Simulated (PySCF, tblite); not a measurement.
**C2H7FGe, a complex of two parts: NMR shifts, interaction energy, spin-spin couplings and core binding energies**

Aim: the NMR shifts, interaction energy, spin-spin couplings and core binding energies of `[F][GeH3]` with `C=C`.

Programs: tblite 0.8.0 and PySCF 2.14.0. All values are calculated, for the isolated system unless a continuum is named. Atoms count from 0, parts from 1.

### Step 1. Starting point

11 atoms, charge 0, multiplicity 1; geometry: rigid parts in contact. Parts: 1 = atoms 0–4, `[F][GeH3]`, charge 0; 2 = atoms 5–10, `C=C`, charge 0.

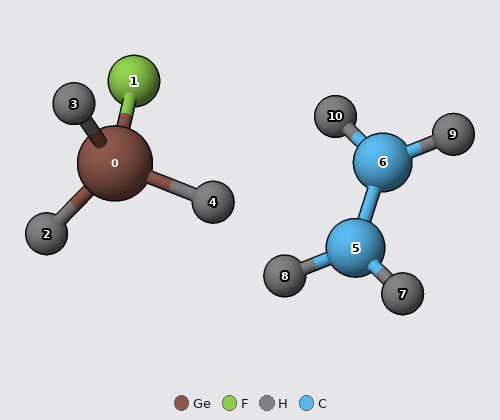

The starting geometry (germanium brown, fluorine green, hydrogen grey, carbon blue), atoms numbered.

### Step 2. Search for minima with GFN2-xTB

What the job is given:

```
{"job": {"kind": "dock", "xc": "GFN2-xTB", "basis": "xTB"}, "charge": 0, "multiplicity": 1, "parts": [{"atoms": "0-4", "charge": 0, "multiplicity": 1}, {"atoms": "5-10", "charge": 0, "multiplicity": 1}]}
Ge    -0.135504     0.030996     0.001959
F      1.555152    -0.355707    -0.023528
H     -0.696389    -0.794315    -1.108625
H     -0.158041     1.504372    -0.239844
H     -0.565218    -0.385347     1.370037
C     -0.065255    -2.269599     2.914303
C      1.185546    -1.993397     3.217338
H     -0.831348    -2.349031     3.668126
H     -0.384800    -2.429833     1.897545
H      1.505032    -1.832554     4.234009
H      1.951574    -1.913748     2.463416
```

Level: GFN2-xTB search for minima from random contacts, gas phase.

Launch:

```sh
> OMP_NUM_THREADS=1 python cluster_run.py task.json out
```

One launch serves the whole session: the jobs run in the order shown.

The program printed:

```text
step      E/eV     max force
  0    -394.42636    0.250
  1    -394.42840    0.203
  2    -394.43239    0.208
  3    -394.43552    0.308
  4    -394.44378    0.416
  5    -394.45259    0.268
  6    -394.45828    0.176
  7    -394.46119    0.144
  8    -394.46422    0.176
  9    -394.46768    0.191
 10    -394.47165    0.171
 11    -394.47527    0.164
 12    -394.47835    0.156
 13    -394.48110    0.148
 14    -394.48321    0.114
 15    -394.48449    0.074
 16    -394.48514    0.071
 17    -394.48548    0.060
 18    -394.48582    0.060
 19    -394.48620    0.052
 20    -394.48656    0.056
 21    -394.48681    0.039
 22    -394.48695    0.022
 23    -394.48702    0.025
 24    -394.48707    0.030
 25    -394.48714    0.032
 26    -394.48722    0.031
 27    -394.48731    0.028
 28    -394.48741    0.028
 29    -394.48752    0.033
 30    -394.48768    0.038
 31    -394.48796    0.070
 32    -394.48852    0.111
 33    -394.48948    0.140
 34    -394.49069    0.123
 35    -394.49179    0.112
 36    -394.49294    0.102
 37    -394.49416    0.121
 38    -394.49575    0.161
 39    -394.49744    0.130
 40    -394.49864    0.105
 41    -394.49939    0.100
 42    -394.49975    0.152
 43    -394.50043    0.088
 44    -394.50091    0.039
 45    -394.50115    0.028
 46    -394.50128    0.033
 47    -394.50139    0.029
 48    -394.50155    0.031
 49    -394.50179    0.039
 50    -394.50215    0.053
 51    -394.50262    0.079
 52    -394.50326    0.093
 53    -394.50405    0.085
 54    -394.50496    0.110
 55    -394.50552    0.134
 56    -394.50684    0.088
 57    -394.50807    0.082
 58    -394.50952    0.097
 59    -394.51037    0.084
 60    -394.51121    0.078
 61    -394.51226    0.072
 62    -394.51312    0.042
 63    -394.51345    0.032
 64    -394.51358    0.026
 65    -394.51364    0.017
 66    -394.51367    0.012

distinct minima (kcal/mol above the one taken): 0.00 -0.18 0.74 0.51 1.66
by PBE0-D3(BJ)/def2-SVP single points: 0.00 0.16 0.53 1.73 -
binding energy -2.637 kcal/mol
```

Relaxation path: (not every step is listed)

| step | energy from step 0 (eV) | largest force (eV/Å) |
| --- | --- | --- |
| 0 | 0.0000 | 0.2502 |
| 2 | -0.0060 | 0.2082 |
| 4 | -0.0174 | 0.4154 |
| 6 | -0.0319 | 0.1755 |
| 8 | -0.0379 | 0.1756 |
| 10 | -0.0453 | 0.1710 |
| 12 | -0.0520 | 0.1559 |
| 14 | -0.0568 | 0.1142 |
| 16 | -0.0588 | 0.0711 |
| 20 | -0.0602 | 0.0562 |
| 24 | -0.0607 | 0.0301 |
| 28 | -0.0611 | 0.0282 |
| 32 | -0.0622 | 0.1107 |
| 36 | -0.0666 | 0.1027 |
| 40 | -0.0723 | 0.1047 |
| 44 | -0.0745 | 0.0396 |
| 48 | -0.0752 | 0.0311 |
| 52 | -0.0769 | 0.0927 |
| 56 | -0.0805 | 0.0886 |
| 58 | -0.0832 | 0.0972 |
| 60 | -0.0849 | 0.0783 |
| 62 | -0.0868 | 0.0422 |
| 64 | -0.0872 | 0.0260 |
| 66 | -0.0873 | 0.0126 |

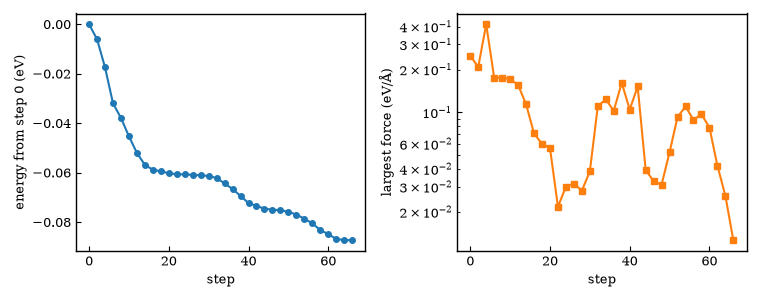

Energy and largest force along the relaxation.

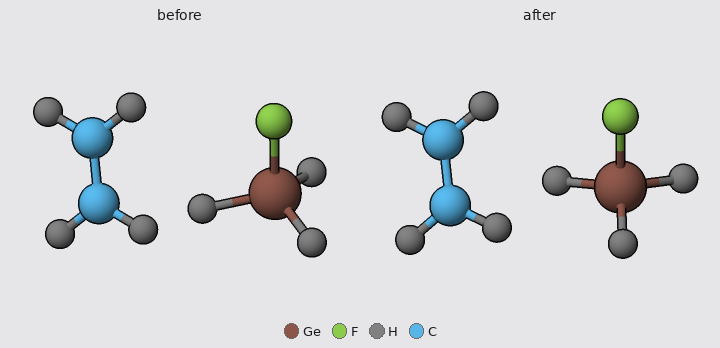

Before and after, at one scale.

Close pairs (by a distance rule), those that changed most:

| bond | before (Å) | after (Å) | change (Å) |
| --- | --- | --- | --- |
| Ge0–H4 | 1.493 | 1.490 | -0.003 |
| C5–H8 | 1.078 | 1.081 | +0.003 |
| Ge0–F1 | 1.735 | 1.736 | +0.002 |
| Ge0–H3 | 1.493 | 1.495 | +0.002 |
| C5–C6 | 1.316 | 1.317 | +0.001 |
| C5–H7 | 1.078 | 1.078 | +0.001 |
| Ge0–H2 | 1.493 | 1.494 | +0.001 |
| C6–H9 | 1.078 | 1.078 | +0.000 |

Contacts between the parts in the structure taken on (a selection, picked against the atoms' radii; other short pairs can be missing):

| atoms | distance (Å) | kind (by distance and angle) | angle (°) |
| --- | --- | --- | --- |
| Ge0···C5 | 3.71 | inside the van der Waals sum | – |

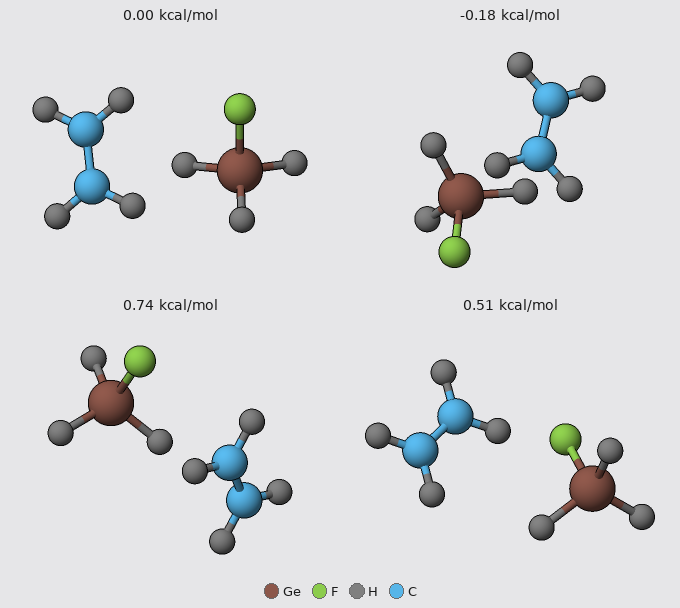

The minima found from 6 starts, with xTB energies counted from the one taken on, which the DFT single points put lowest.

### Step 3. Geometry optimisation at PBE0-D3(BJ)/def2-SVPD

What the job is given:

```
{"job": {"xc": "PBE0", "basis": "def2-SVPD", "d3": "d3bj", "grid": 2, "kind": "geom", "shake": 0.01}, "charge": 0, "multiplicity": 1, "parts": [{"atoms": "0-4", "charge": 0, "multiplicity": 1}, {"atoms": "5-10", "charge": 0, "multiplicity": 1}]}
Ge    -0.067036     0.100313     0.113987
F      1.585333    -0.317899     0.040036
H     -0.803618    -1.087955    -0.426608
H     -0.129429     1.312030    -0.803139
H     -0.324846     0.410880     1.541217
C     -0.071554    -2.429677     2.795276
C      1.116292    -1.977644     3.178240
H     -0.814579    -2.720267     3.497270
H     -0.316061    -2.544726     1.770916
H      1.367875    -1.867970     4.227528
H      1.851059    -1.693747     2.470312
```

The program printed:

```text
step   0  E = -2256.40584828  max force = 0.034507
step   1  E = -2256.41114560  max force = 0.020738
step   2  E = -2256.41224602  max force = 0.007749
step   3  E = -2256.41240231  max force = 0.000819
step   4  E = -2256.41244023  max force = 0.001793
step   5  E = -2256.41250408  max force = 0.002882
step   6  E = -2256.41257743  max force = 0.002347
step   7  E = -2256.41261562  max force = 0.000593
step   8  E = -2256.41264892  max force = 0.000817
step   9  E = -2256.41269970  max force = 0.002155
step  10  E = -2256.41277395  max force = 0.002926
step  11  E = -2256.41282748  max force = 0.002035
step  12  E = -2256.41286598  max force = 0.000322
step  13  E = -2256.41287926  max force = 0.000432
optimisation converged
```

Wall time 2.8 min (1 thread of Intel Xeon Platinum 8259CL at 2.50GHz, shared host); peak memory 0.8 GiB.

Step by step:

```
step  energy from step 0 (eV)  largest force component (eV/Å)
   0                   0.0000                          1.7744
   1                  -0.1441                          1.0664
   2                  -0.1741                          0.3985
   3                  -0.1783                          0.0421
   4                  -0.1794                          0.0922
   5                  -0.1811                          0.1482
   6                  -0.1831                          0.1207
   7                  -0.1841                          0.0305
   8                  -0.1851                          0.0420
   9                  -0.1864                          0.1108
  10                  -0.1885                          0.1505
  11                  -0.1899                          0.1046
  12                  -0.1910                          0.0166
  13                  -0.1913                          0.0222
```

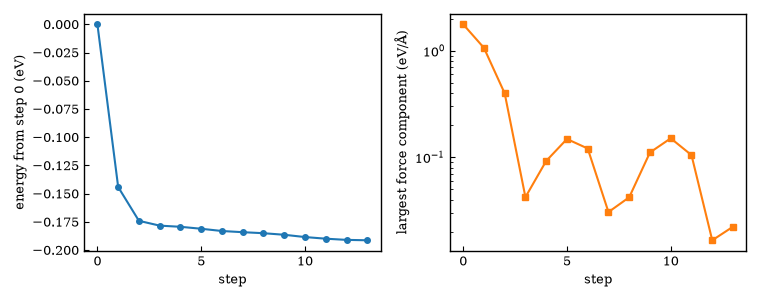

Energy and largest force along the relaxation.

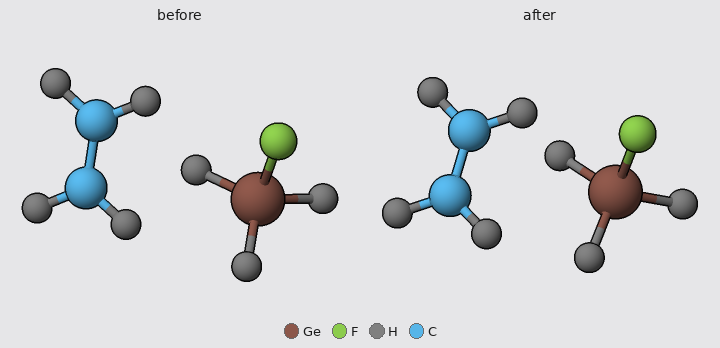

Before and after, at one scale.

Distances of close pairs at the start and the end, largest changes first:

```
  bond  before (Å)  after (Å)  change (Å)
Ge0–F1       1.706      1.764      +0.058
Ge0–H4       1.483      1.532      +0.049
C6–H10       1.059      1.092      +0.033
 C5–H8       1.059      1.093      +0.033
Ge0–H2       1.499      1.532      +0.033
 C5–H7       1.063      1.093      +0.030
Ge0–H3       1.521      1.535      +0.014
 C6–H9       1.085      1.093      +0.008
```

The next job starts from the end point, and lists it.

| at the end point | value |
| --- | --- |
| point group (found at 0.08 Å tolerance) | C1 |
| rotational constants (GHz, main isotopes) | 7.551, 1.577, 1.397 |
| dipole moment (D) | 2.26 |

Contacts at the end point (a selection, picked against the atoms' radii; other short pairs can be missing):

```
   atoms  distance (Å)  kind (by distance and angle)  angle (°)
F1···H10          2.50  inside the van der Waals sum          –
```

Against the parts relaxed at this level the binding energy is -2.83 kcal/mol, without counterpoise.

### Step 4. Shielding tensors: PBE0/pcSseg-2

What the job is given:

```
{"job": {"kind": "nmr", "xc": "PBE0", "basis": "pcSseg-2"}, "charge": 0, "multiplicity": 1, "parts": [{"atoms": "0-4", "charge": 0, "multiplicity": 1}, {"atoms": "5-10", "charge": 0, "multiplicity": 1}]}
Ge    -0.124043     0.373795     0.331219
F      1.574951    -0.086999     0.215205
H     -0.927137    -0.902060     0.057523
H     -0.328009     1.443667    -0.750145
H     -0.320438     0.916948     1.750203
C      0.100871    -2.886458     2.614361
C      1.098185    -2.054250     2.909374
H     -0.573218    -3.269689     3.384053
H     -0.077180    -3.224966     1.590773
H      1.275572    -1.723701     3.935689
H      1.772048    -1.670275     2.140062
```

With the program's defaults for keys left out, this is: GIAO PBE0/pcSseg-2 NMR shielding, non-relativistic, gas phase.

The program printed:

```text
coarse grid: 40384 points
cycle   1  E = -2256.7889477928  dE = -7.639e-01  |g| = 1.203e+00  |ddm| = 2.092e+00
cycle   2  E = -2256.5821813948  dE =  2.068e-01  |g| = 1.718e+00  |ddm| = 9.728e-01
cycle   3  E = -2256.8990944639  dE = -3.169e-01  |g| = 2.581e-01  |ddm| = 7.044e-01
cycle   4  E = -2256.9083787004  dE = -9.284e-03  |g| = 8.801e-02  |ddm| = 1.284e-01
cycle   5  E = -2256.9091560266  dE = -7.773e-04  |g| = 8.056e-03  |ddm| = 2.936e-02
cycle   6  E = -2256.9091609761  dE = -4.950e-06  |g| = 3.902e-03  |ddm| = 5.678e-03
cycle   7  E = -2256.9091646290  dE = -3.653e-06  |g| = 9.652e-04  |ddm| = 2.551e-03
final grid: 84664 points
cycle   8  E = -2256.9091703352  dE =  3.450e-07  |g| = 1.669e-03  |ddm| = 1.863e-03
cycle   9  E = -2256.9091689549  dE =  1.380e-06  |g| = 2.882e-03  |ddm| = 2.420e-03
cycle  10  E = -2256.9091710218  dE = -2.067e-06  |g| = 7.240e-05  |ddm| = 1.541e-03
cycle  11  E = -2256.9091710224  dE = -5.957e-10  |g| = 1.241e-05  |ddm| = 3.016e-05
converged SCF energy = -2256.9091710224

GIAO shielding tensors (ppm)
atom      isotropic    diamagn.    paramagn.     s11        s22        s33       span
  0 Ge    1363.999    2756.321   -1392.323   1252.291   1255.327   1584.378    332.087
  1 F      443.900     470.898     -26.998    399.956    460.042    471.701     71.745
  2 H       25.840      31.243      -5.403     20.057     22.333     35.129     15.073
  3 H       25.839      29.015      -3.177     19.809     21.545     36.163     16.354
  4 H       25.923      30.348      -4.425     20.275     22.272     35.223     14.948
  5 C       49.196     253.612    -204.416    -78.852     58.625    167.814    246.666
  6 C       46.417     254.231    -207.813    -82.537     51.812    169.976    252.513
  7 H       25.470      27.666      -2.196     22.586     25.458     28.367      5.781
  8 H       25.434      33.452      -8.018     21.910     25.658     28.733      6.823
  9 H       25.377      28.379      -3.003     22.481     25.870     27.779      5.298
 10 H       24.959      33.467      -8.508     21.136     26.239     27.502      6.366

== part 1 alone, relaxed ==
coarse grid: 20136 points
cycle   1  E = -2178.2917302189  dE = -7.564e-01  |g| = 1.175e+00  |ddm| = 1.485e+00
cycle   2  E = -2178.0790189898  dE =  2.127e-01  |g| = 1.711e+00  |ddm| = 8.816e-01
cycle   3  E = -2178.3853436986  dE = -3.063e-01  |g| = 2.488e-01  |ddm| = 6.600e-01
cycle   4  E = -2178.3936857533  dE = -8.342e-03  |g| = 8.884e-02  |ddm| = 1.135e-01
cycle   5  E = -2178.3943687077  dE = -6.830e-04  |g| = 4.699e-03  |ddm| = 2.563e-02
cycle   6  E = -2178.3943700529  dE = -1.345e-06  |g| = 7.313e-04  |ddm| = 1.847e-03
final grid: 40760 points
cycle   7  E = -2178.3943531570  dE =  6.506e-08  |g| = 1.205e-03  |ddm| = 9.095e-04
cycle   8  E = -2178.3943527774  dE =  3.796e-07  |g| = 2.022e-03  |ddm| = 1.184e-03
cycle   9  E = -2178.3943533718  dE = -5.944e-07  |g| = 6.674e-05  |ddm| = 7.325e-04
cycle  10  E = -2178.3943533721  dE = -2.801e-10  |g| = 1.477e-05  |ddm| = 2.008e-05
converged SCF energy = -2178.3943533721

GIAO shielding tensors (ppm)
atom      isotropic    diamagn.    paramagn.     s11        s22        s33       span
  0 Ge    1367.388    2753.349   -1385.961   1246.453   1246.845   1608.866    362.413
  1 F      447.168     468.668     -21.500    404.313    468.469    468.722     64.409
  2 H       25.823      27.538      -1.715     19.944     21.805     35.719     15.775
  3 H       25.821      27.536      -1.715     19.949     21.798     35.716     15.766
  4 H       25.823      27.549      -1.726     19.944     21.805     35.719     15.776

== part 2 alone, relaxed ==
coarse grid: 4656 points
cycle   1  E = -78.4920700071  dE = -1.241e-02  |g| = 2.743e-01  |ddm| = 1.468e+00
cycle   2  E = -78.4905748718  dE =  1.495e-03  |g| = 2.862e-01  |ddm| = 3.501e-01
cycle   3  E = -78.5124240467  dE = -2.185e-02  |g| = 5.459e-03  |ddm| = 1.781e-01
cycle   4  E = -78.5124333348  dE = -9.288e-06  |g| = 5.732e-04  |ddm| = 6.272e-03
final grid: 43904 points
cycle   5  E = -78.5133053654  dE = -3.884e-05  |g| = 4.457e-03  |ddm| = 2.270e-02
cycle   6  E = -78.5133049806  dE =  3.848e-07  |g| = 4.634e-03  |ddm| = 5.168e-03
cycle   7  E = -78.5133105998  dE = -5.619e-06  |g| = 7.726e-05  |ddm| = 2.869e-03
cycle   8  E = -78.5133106009  dE = -1.117e-09  |g| = 2.477e-05  |ddm| = 7.101e-05
cycle   9  E = -78.5133106010  dE = -7.094e-11  |g| = 1.417e-05  |ddm| = 2.036e-05
converged SCF energy = -78.5133106010

GIAO shielding tensors (ppm)
atom      isotropic    diamagn.    paramagn.     s11        s22        s33       span
  0 C       49.246     252.441    -203.196    -79.112     59.115    167.735    246.847
  1 C       49.246     252.443    -203.197    -79.111     59.116    167.734    246.845
  2 H       25.493      30.636      -5.143     22.569     25.413     28.496      5.928
  3 H       25.493      30.636      -5.144     22.569     25.414     28.496      5.927
  4 H       25.493      30.639      -5.146     22.569     25.414     28.497      5.928
  5 H       25.493      30.639      -5.146     22.569     25.414     28.496      5.927
```

Wall time 59 s (1 thread of Intel Xeon Platinum 8259CL at 2.50GHz, shared host); peak memory 1.1 GiB.

No reference compound was run at this level, so shieldings alone are listed.

```
atoms                          environment  σ (ppm)
   C6              carbon bonded to C, 2 H     46.4
   C5              carbon bonded to C, 2 H     49.2
  H10     hydrogen on a carbon bonded to C    24.96
   H9     hydrogen on a carbon bonded to C    25.38
   H8     hydrogen on a carbon bonded to C    25.43
   H7     hydrogen on a carbon bonded to C    25.47
   H3  hydrogen on a germanium bonded to F    25.84
   H2  hydrogen on a germanium bonded to F    25.84
   H4  hydrogen on a germanium bonded to F    25.92
  Ge0           germanium bonded to F, 3 H     1364
   F1                fluorine bonded to Ge    443.9
```

Charges from the same density, by scheme (e):

```csv
atoms,Mulliken,IAO,Hirshfeld,ESP fit
Ge0,0.68,0.82,0.43,0.47
F1,-0.46,-0.55,-0.25,-0.32
C5,-0.14,-0.31,-0.10,-0.46
C6,-0.13,-0.31,-0.10,-0.22
```

Mulliken charges:

```
atom  value (e)
 Ge0       0.68
  F1      -0.46
  H2      -0.08
  H3      -0.07
  H4      -0.07
  C5      -0.14
  C6      -0.13
  H7       0.06
  H8       0.07
  H9       0.06
 H10       0.09
```

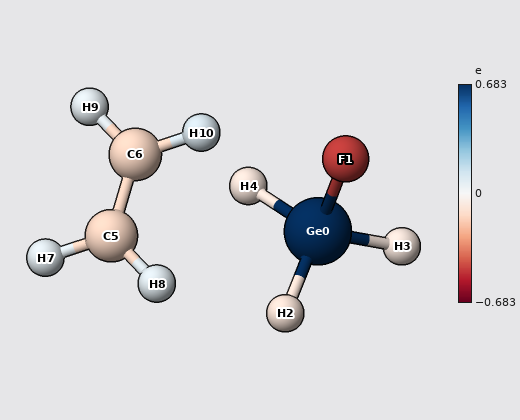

Mulliken charges, as colours on the atoms.

Mayer bond orders: Ge0–F1 0.83, C5–C6 1.91.

Against the parts alone, each relaxed by itself:

```csv
atom,σ alone (ppm),σ in the cluster,shift on binding (ppm)
Ge0,1367.39,1364.00,+3.39
F1,447.17,443.90,+3.27
C6,49.25,46.42,+2.83
C5,49.25,49.20,+0.05
H7,25.49,25.47,+0.02
H10,25.49,24.96,+0.53
H9,25.49,25.38,+0.12
H4,25.82,25.92,-0.10
H8,25.49,25.43,+0.06
```

(Part 1 of 3 ends here.)
